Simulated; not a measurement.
## Resistivity from frozen vibrations: Al(111) with 4 thermally displaced layers, 2x2

How much do lattice vibrations at 80 K scatter the electrons of Al? Layers with random displacements are laid between perfect leads, and the resistance is followed against their length. The measured value for the pure metal at this temperature is 0.245 µΩ cm (CRC Handbook of Chemistry and Physics, 84th ed., 2003, Electrical Resistivity of Pure Metals).

Calculated with an electronic-structure code; plane-wave DFT, PBE, PAW files; ballistic transport by layer matching (Landauer), zero bias; PAW set soft_1.

### 1. Starting point

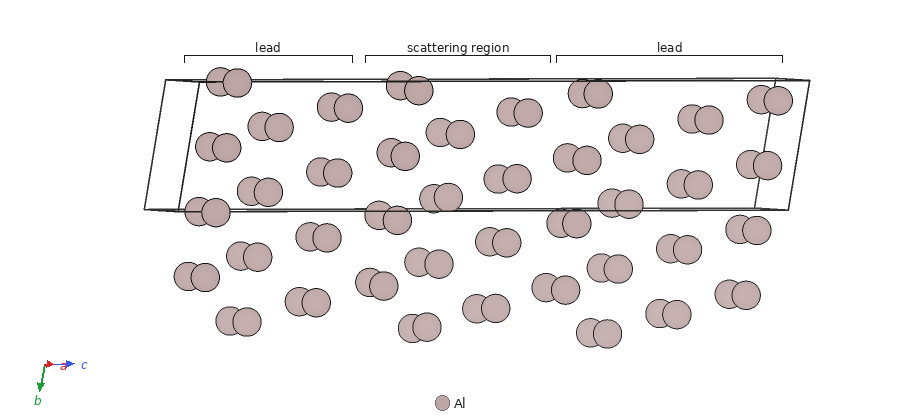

The starting structure, seen from the side, with the c axis across the page (aluminium light grey). 1×2×1 cells are drawn.

The cell holds 40 atoms: 40 Al. Its edges and angles: a = 5.725 Å, b = 5.725 Å, c = 23.429 Å, α = 93.5°, β = 86.5°, γ = 120.0°. It derives from Al. Regions: lead, 24 atoms (24 Al); scattering region, 16 atoms (16 Al). The structure is stacked along c, and the current runs across the ab planes.

### 2. With 4 displaced layers

Each atom of 4 layers is moved at random, by amounts drawn from a normal law 0.0621 Å wide in each direction from the Debye model (428 K) at 80 K. The layers about the cell's end stay perfect and serve as the lead. Disorder leaves little or no symmetry, which makes such runs dear. Energies from -0.05 to 0.05 eV in steps of 0.05 eV are too few for the program's thermal sum, so it prints no conductance; for a metal the transmission near the Fermi level serves, at a fraction of the cost.

Input file input.yaml:

```yaml
crystal:
  lattice:
    - [5.7246940741, 0.0, 0.0]
    - [-2.862347037, 4.957730497, 0.0]
    - [1.4311735185, -0.8262884162, 23.3709656917]
  atoms:
    - { symbol: Al, position: [0.9916666667, 0.0083333333, 0.05] }
    - { symbol: Al, position: [0.9916666667, 0.5083333333, 0.05] }
    - { symbol: Al, position: [0.4916666667, 0.0083333333, 0.05] }
    - { symbol: Al, position: [0.4916666667, 0.5083333333, 0.05] }
    - { symbol: Al, position: [0.1416666667, 0.3583333333, 0.15] }
    - { symbol: Al, position: [0.1416666667, 0.8583333333, 0.15] }
    - { symbol: Al, position: [0.6416666667, 0.3583333333, 0.15] }
    - { symbol: Al, position: [0.6416666667, 0.8583333333, 0.15] }
    - { symbol: Al, position: [0.2916666667, 0.2083333333, 0.25] }
    - { symbol: Al, position: [0.2916666667, 0.7083333333, 0.25] }
    - { symbol: Al, position: [0.7916666667, 0.2083333333, 0.25] }
    - { symbol: Al, position: [0.7916666667, 0.7083333333, 0.25] }
    - { symbol: Al, position: [0.9478200742, 0.0717742383, 0.3519717694] }
    - { symbol: Al, position: [0.9602040314, 0.5780887133, 0.3467946065] }
    - { symbol: Al, position: [0.426632463, 0.0417324963, 0.3497135027] }
    - { symbol: Al, position: [0.4521506486, 0.5582779851, 0.3513184687] }
    - { symbol: Al, position: [0.0722494076, 0.4097747201, 0.4475885775] }
    - { symbol: Al, position: [0.1160751264, 0.9198697247, 0.4525241741] }
    - { symbol: Al, position: [0.5945879141, 0.4163064384, 0.4517492286] }
    - { symbol: Al, position: [0.5848621311, 0.9020484513, 0.4496948368] }
    - { symbol: Al, position: [0.2314955445, 0.2507583552, 0.5492465485] }
    - { symbol: Al, position: [0.2392697526, 0.7672311335, 0.5457562522] }
    - { symbol: Al, position: [0.7469277093, 0.2502506046, 0.5485484297] }
    - { symbol: Al, position: [0.7262094244, 0.7564156651, 0.5493415062] }
    - { symbol: Al, position: [0.8903581716, 0.101684596, 0.6502492832] }
    - { symbol: Al, position: [0.9142362741, 0.6132054773, 0.6484746465] }
    - { symbol: Al, position: [0.4009420174, 0.1069821203, 0.6515790208] }
    - { symbol: Al, position: [0.3967224484, 0.6025763572, 0.6448676628] }
    - { symbol: Al, position: [0.0416666667, 0.4583333333, 0.75] }
    - { symbol: Al, position: [0.0416666667, 0.9583333333, 0.75] }
    - { symbol: Al, position: [0.5416666667, 0.4583333333, 0.75] }
    - { symbol: Al, position: [0.5416666667, 0.9583333333, 0.75] }
    - { symbol: Al, position: [0.1916666667, 0.3083333333, 0.85] }
    - { symbol: Al, position: [0.1916666667, 0.8083333333, 0.85] }
    - { symbol: Al, position: [0.6916666667, 0.3083333333, 0.85] }
    - { symbol: Al, position: [0.6916666667, 0.8083333333, 0.85] }
    - { symbol: Al, position: [0.8416666667, 0.1583333333, 0.95] }
    - { symbol: Al, position: [0.8416666667, 0.6583333333, 0.95] }
    - { symbol: Al, position: [0.3416666667, 0.1583333333, 0.95] }
    - { symbol: Al, position: [0.3416666667, 0.6583333333, 0.95] }
kpoints:
  mp_grid: { grid: [5, 5, 1] }
hamiltonian:
  xc: pbe
  pseudopotentials: { kind: paw, paw: { folder: soft_1 } }
scf:
  occupations: { method: fermi_dirac, width: 0.1 }
output:
  transmission:
    leads: [[0, 4]]
    kmesh: [10, 10]
    e_range: [-0.05, 0.05]
    de: 0.05
  write_potential: true
  write_density: true
  volumetric_format: npy
  elf: true
```

On the command line:

```
> dft run input.yaml --threads 4 --pin off --max-ram 15360MiB --backend cpu --events-out ev --progress --plain --runs-dir out
```

Numbers of over 12 decimals in the logs are rounded to 6 here.

Output:

```text
Engine: dft, x86_64-unknown-linux-gnu
Pseudopotentials: kind: paw
Pseudopotential: Al, paw, valence charge 3, recommended cutoff 420 eV (normal), soft_1/Al.paw
Functional definition: PBE
  parameter kappa = 0.804
  parameter beta = 0.066725
  exchange = pbe_x(kappa = kappa, mu = beta*pi^2/3)
  correlation = pbe_c(beta = beta)
Crystal: 40 atoms, lattice volume = 663.303 Å³
Basis set: ecut = 420 eV, 13043 PW (Γ)
Bands: 100, of which v1, the nominal top of the filled ones, is band 60 counted from 1 (59 counted from 0)
Symmetry: 1 space group operations
Space group: P1 (ITA 1), of the structure as read, at distance tolerance 8.7e-5 Å
k-points: 13 of 25 (time reversal used)
Non-local potential: Al, projectors of the file, l = 0: 2, l = 1: 2, l = 2: 1
PAW form: soft (Blöchl's): semilocal exchange-correlation on the pseudo side does not see the compensation charge
PAW one-centre angular grid: Al, 110 points (default); XC on 64 Gauss nodes
Initial density: superposition of atomic densities (chi_scale 0.1, normalization cell)
Initial wavefunctions: pseudopotential atomic-orbital guess
Functional: x = pbe(κ = 0.804, μ = 0.219515), c = pbe(β = 0.066725)
SCF iter   1: F=—  HF=-21501.320202 eV  |F-HF|=—  |Δ(HF+E_count)|=         —  Δρ=2.27e-2  dr2=4.00e0  ethr=3.10e-3  ⟨swp⟩=6.2  Hψ=5922  notcnv=0  defer=27
preconditioner: auto → Kerker (q_TF=auto, 2.052 Å⁻¹)  [metal: Δε(μ)=0.013 eV  Ē_g=6.724 eV  σ=0.100 eV  W_gap=0.03  n_scr=86 (ndim 8)  ℏωp=15.8 eV  f_vac=0.000  D(μ)=19.78/eV (n_scr^D=138)]
SCF iter   2: F=—  HF=-21500.730073 eV  |F-HF|=—  |Δ(HF+E_count)|=   5.90e-1  Δρ=1.50e-2  dr2=1.67e0  ethr=3.10e-3  ⟨swp⟩=1.3  Hψ=1504  notcnv=0  defer=28
SCF iter   3: F=—  HF=-21499.932385 eV  |F-HF|=—  |Δ(HF+E_count)|=   7.98e-1  Δρ=8.51e-4  dr2=6.61e-3  ethr=1.39e-3  ⟨swp⟩=2.0  Hψ=1430  notcnv=0  defer=84
SCF iter   4: F=—  HF=-21499.927745 eV  |F-HF|=—  |Δ(HF+E_count)|=   4.64e-3  Δρ=1.69e-4  dr2=2.47e-4  ethr=5.51e-6  ⟨swp⟩=2.5  Hψ=1881  notcnv=0  defer=104
SCF iter   5: F=—  HF=-21499.927694 eV  |F-HF|=—  |Δ(HF+E_count)|=   5.14e-5  Δρ=2.36e-5  dr2=4.31e-6  ethr=2.06e-7  ⟨swp⟩=2.4  Hψ=2011  notcnv=0  defer=104
SCF iter   6: F=—  HF=-21499.927683 eV  |F-HF|=—  |Δ(HF+E_count)|=   1.05e-5  Δρ=3.32e-6  dr2=1.10e-7  ethr=3.60e-9  ⟨swp⟩=1.5  Hψ=1430  notcnv=0  defer=104
SCF iter   7: F=-21499.927683 eV  HF=-21499.927683 eV  |F-HF|=2.90e-9  |Δ(HF+E_count)|=   2.16e-9  Δρ=7.05e-7  dr2=5.88e-9  ethr=8.33e-11  ⟨swp⟩=13.1  Hψ=4975  notcnv=0
SCF 1 converged in 7 iterations: F = -21499.927683 eV  dr2 = 5.88e-9
  greatest PAW one-centre occupation: 0.449 electrons in one spin orbital (limit 2), on the Al atom at site 17 (counted from 0), in its partial waves of l = 0
transmission: 159 of 1508 steps passed
transmission: 306 of 1508 steps passed
[...]
transmission: 1508 of 1508 steps passed
SCF converged after 7 iterations
Free energy (F): -21499.927683 eV
Harris-Foulkes:  -21499.927683 eV  (|F-HF|=2.90e-9)
Internal energy: -21499.281234 eV  (E = F + TS)
E sigma→0 (E₀):  -21499.604459 eV
Entropy (-TS):   -0.646449 eV (-16.161 meV/atom)
Fermi energy:    7.937543 eV
--- Per-component energies (eV) ---
  E_band       = 417.173219
  E_kinetic    = 897.988128
  E_local      = 414.197859  (includes V_loc(G=0)·N_el)
  E_nonlocal   = 399.485139
  E_hartree    = 4.984010
  E_xc         = -1506.031375
  E_vxc        = -1164.872873  (∫ρ·V_xc dr)
  E_paw        = -18775.988576  (= ΣΔE_a)
  E_vpaw       = -139.593045  (= ΣTr[D̂ρ^β])
  E_aug_tail   = -0.000083  (compensation charges beyond the density's cutoff)
  E_ewald      = -2933.916336
  E_smearing   = -0.646449  (= −TS)
  E_closure    = -0.000000  (closes the sum)
  Σ components = -21499.927683   (vs F -21499.927683, Δ=0.00e0)
--- Band table (eV; the first three rows and the last of 13) ---
  k-point 0: bands = [... 56 lower, 6.2830, 6.7442, 6.7562, 6.7702, 6.7859, 7.1012, 7.1213, 7.1476, ... 36 higher]
  k-point 1: bands = [... 56 lower, 6.6498, 6.9217, 7.0478, 7.2161, 7.3707, 7.4078, 7.4587, 7.5623, ... 36 higher]
  k-point 2: bands = [... 56 lower, 7.8478, 7.9509, 8.0483, 8.0962, 8.1606, 8.1951, 8.2378, 8.3758, ... 36 higher]
  k-point 12: bands = [... 56 lower, 7.4573, 7.5363, 7.7901, 7.9645, 7.9871, 8.0066, 8.0800, 8.1010, ... 36 higher]
--- Transmission ---
  basis      : 253 plane waves across, 29 finite elements along
  points     : 52, standing for a mesh of 10 x 10
  energies   : 3 from -0.050000 to 0.050000 eV about the Fermi level, 0.050000 eV apart; the leads are filled to 0.000000 eV, and channels, transmission and decay are at 0.000000 eV
  crystal 0  : Al4, at the sites [0, 4], period 2.3371 Å, over 14.02 Å; its Hamiltonian steps by up to 4.6 meV
    offset         : up to 0.0000 Å between an atom of the period and one for which it stands
    channels       : 5.410000e0 a spin
    conductance    : none, the energies end too early or step too widely for 300 K: set another output.transmission.e_range or a lower de, or, where they end at an eighth of basis.ecutwfc, a higher one
  junction   : crystal 0 to crystal 0, 0.70 to 21.73 Å
    transmission   : 5.292425e0 a spin
    conductance    : none, the energies end too early or step too widely for 300 K: set another output.transmission.e_range or a lower de, or, where they end at an eighth of basis.ecutwfc, a higher one
```

Wall time 3.2 min (4 threads of Intel Xeon Platinum 8559C (Emerald Rapids), shared host); peak memory 1.8 GiB; 11 min of CPU time.

Numbers from this step:

```
free energy                                    : -21499.9277 eV
energy at zero smearing                        : -21499.6045 eV
Fermi energy                                   : 7.938 eV
cell area                                      : 28.38 Å²
transmission per spin nearest the Fermi level  : 5.292
open channels per spin nearest the Fermi level : 5.41
step of the lead's potential                   : 4.6 meV
```

Per spin. Table of transmission, zone mean by energy, zero at the Fermi level:

| energy (eV) | transmission, zone mean |
| --- | --- |
| -0.0500 | 5.19 |
| 0.0000 | 5.29 |
| 0.0500 | 5.45 |

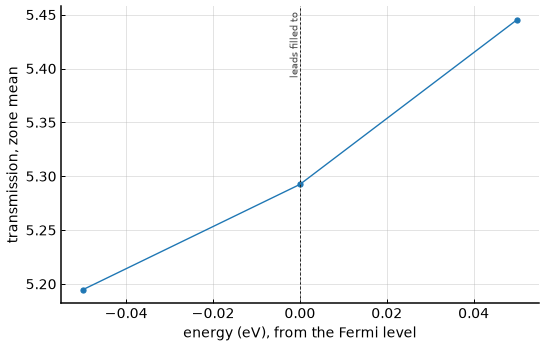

Transmission, zone mean, plotted against energy.

Per spin. The open channels, zone mean, lead by energy, zero at the Fermi level:

| energy (eV) | open channels, zone mean, lead |
| --- | --- |
| -0.0500 | 5.29 |
| 0.0000 | 5.41 |
| 0.0500 | 5.59 |

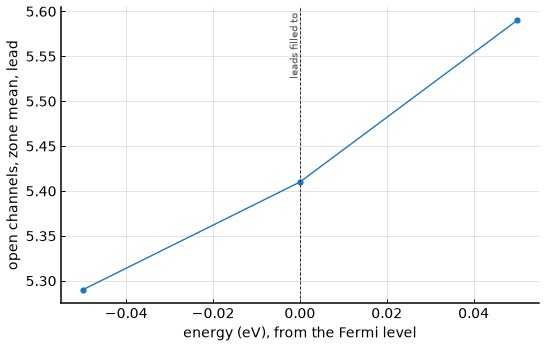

Open channels, zone mean, lead, plotted against energy.

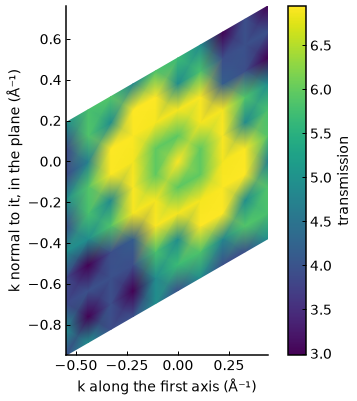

Transmission over k1 and k2. At 0.0000 eV from the Fermi level.

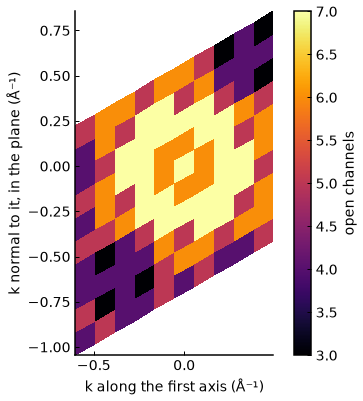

Open channels over k1 and k2. At 0.0000 eV from the Fermi level.

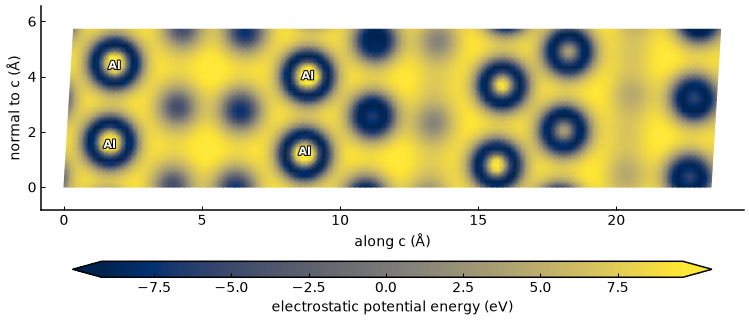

Electrostatic potential energy in the ca plane at fractional y = 0.042, with atoms of Al within 0.2 Å of it. With pseudopotentials it is smooth inside the atoms' cores, unlike the true potential. The map starts off the cell's origin, so that atoms lie inside it.

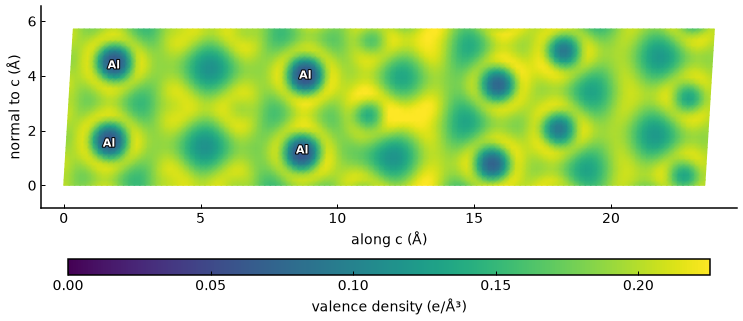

Valence density in the ca plane at fractional y = 0.042, with atoms of Al within 0.2 Å of it. It is the smooth field of the valence electrons, not physical close to the nuclei. The map starts off the cell's origin, so that atoms lie inside it.

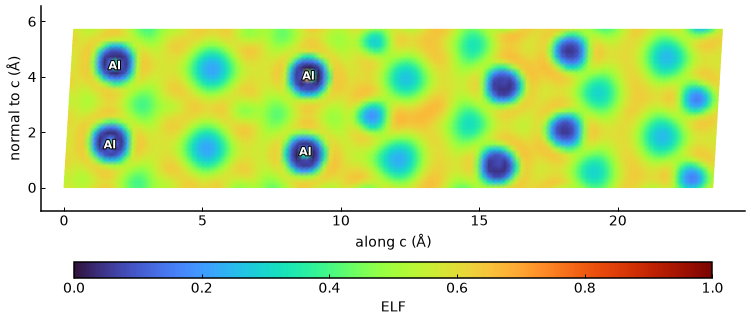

ELF in the ca plane at fractional y = 0.042, with atoms of Al within 0.2 Å of it. It is the smooth field of the valence electrons, not physical close to the nuclei. The map starts off the cell's origin, so that atoms lie inside it.

Over the solved energies the transmission per spin lies between 5.19 and 5.45, out of 5.43 channels of the lead on average (up to 5.59).

(Part 1 of 2 ends here.)

[Logs are printed without paths, hosts, clocks, repeated set-up lines and the standing remarks that a program may print on its own settings, such as how far it seeks lower states.]

[Hosts, paths, dates, database ids (printed as entryN), source tags and the programs' standing remarks are cut or masked in the printed files.]
